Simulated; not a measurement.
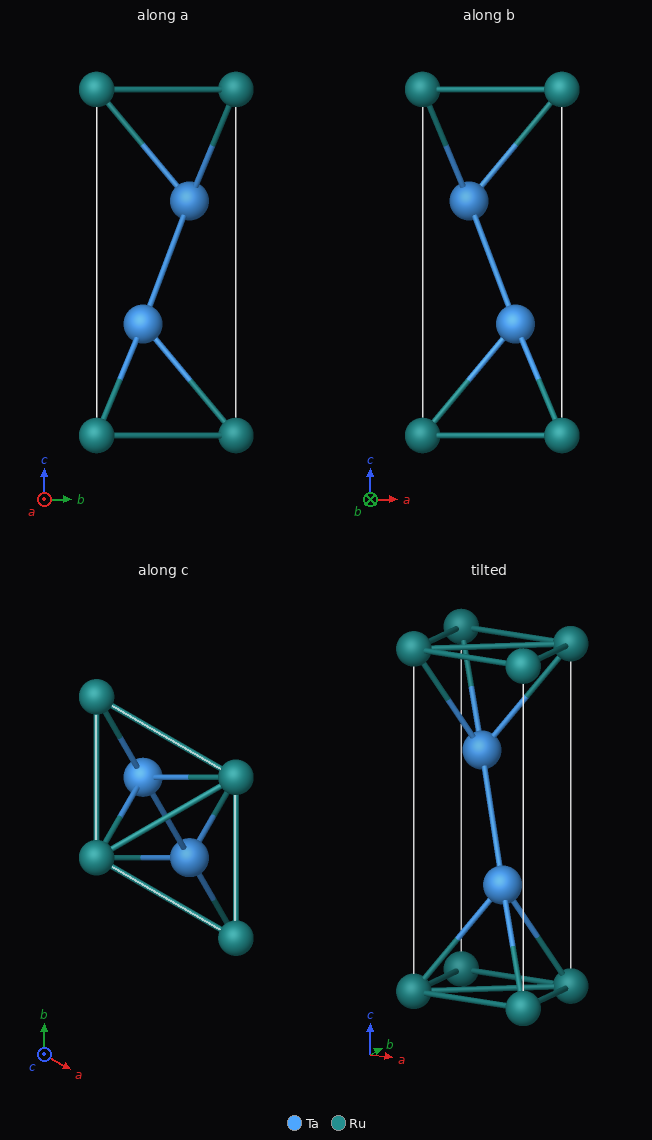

Ball-and-stick representation of a periodic structure, projected along the a axis, along the b axis, along the c axis and slightly off an axis. The parallelepiped is the conventional unit cell.

Lattice parameters: a = 3.0239 Å, b = 3.0239 Å, c = 6.5053 Å, α = 90.000°, β = 90.000°, γ = 120.000°.

### From the views, write a CIF in P1 with every atom of the cell, with free fractional coordinates to two decimals.

```cif
data_structure
_symmetry_space_group_name_H-M 'P 1'
_symmetry_Int_Tables_number 1
_cell_length_a 3.0239
_cell_length_b 3.0239
_cell_length_c 6.5053
_cell_angle_alpha 90.000
_cell_angle_beta 90.000
_cell_angle_gamma 120.000
_cell_volume 51.51
loop_
_atom_site_label
_atom_site_type_symbol
_atom_site_fract_x
_atom_site_fract_y
_atom_site_fract_z
_atom_site_occupancy
Ta1 Ta 0.3333 0.6667 0.68 1
Ta2 Ta 0.6667 0.3333 0.32 1
Ru1 Ru 0.00 0.00 0.00 1
```

The structure comes from a structure type filled with these elements by a generator (whether the compound takes this form wasn't checked). Earlier steps of the study may have refined or changed the cell and positions. A calculation with the program used it as input.

The PBE single point behind this (6 atoms in its input) took 10 s of wall time on one thread of Intel Xeon Platinum 8259CL (Skylake/Cascade Lake), with a peak memory of 0.54 GiB. Launch command: `dft run input.yaml --threads 1 --pin off --max-ram 2560MiB --backend cpu --events-out ev --progress --plain --runs-dir out`. The host was shared with other jobs. The program was a development build.
